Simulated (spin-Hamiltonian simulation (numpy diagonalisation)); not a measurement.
# Mn⁴⁺: spin levels against field

Levels of a spin Hamiltonian for Mn⁴⁺ with the field along z. Spin S = 3/2; g = 1.9880; D = 7790 MHz; E = 779 MHz.

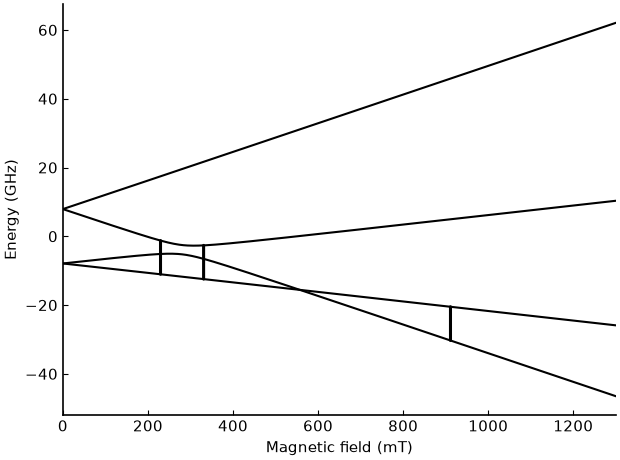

The diagram has 4 levels: 2S + 1 = 4 for the electron spin; the nucleus is left out. At zero field they fall into two groups, 15800 MHz apart. The splitting is the zero-field splitting of the electron spin. Short strokes mark the allowed transitions at 9.8 GHz: 229.6 mT, 330.9 mT and 911.3 mT. Levels 1 and 2, counted from below, cross at 557 mT. Levels 2 and 3, counted from below, come closest at 280 mT, where 2700 MHz still part them.

Unless a measurement is named, the values are calculated.
